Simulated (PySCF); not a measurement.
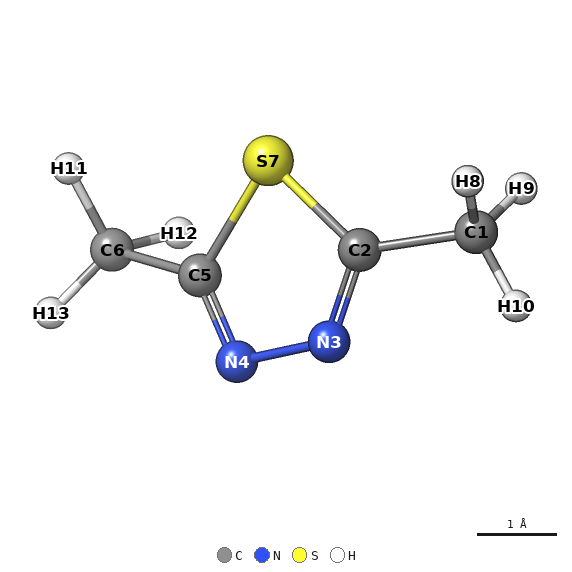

Orthographic view with a scale bar. Geometry: a distorted geometry made from a computed GFN2-xTB structure, not a minimum.

Give an XYZ file in the frame of the picture: x to the right, y up, z towards the viewer, origin at the mean of the atomic positions.

```xyz
13
C4H6N2S
C    2.37   0.24   1.28
C    0.88   0.01   0.84
N    0.49  -1.17   0.62
N   -0.70  -1.42  -0.16
C   -1.17  -0.31  -0.41
C   -2.30   0.01  -1.49
S   -0.29   1.16   0.34
H    2.26   0.89   2.20
H    2.95   0.80   0.48
H    2.88  -0.71   1.45
H   -2.85   1.06  -1.09
H   -1.44   0.23  -2.53
H   -3.08  -0.80  -1.53
```

Run time: the PBE0/pcSseg-1 NMR shielding run behind this (13 atoms in its input) took 17 s of wall time on one thread of Arm Neoverse V2, with a peak memory of 0.71 GiB. The host was shared with other jobs, which can slow a run.
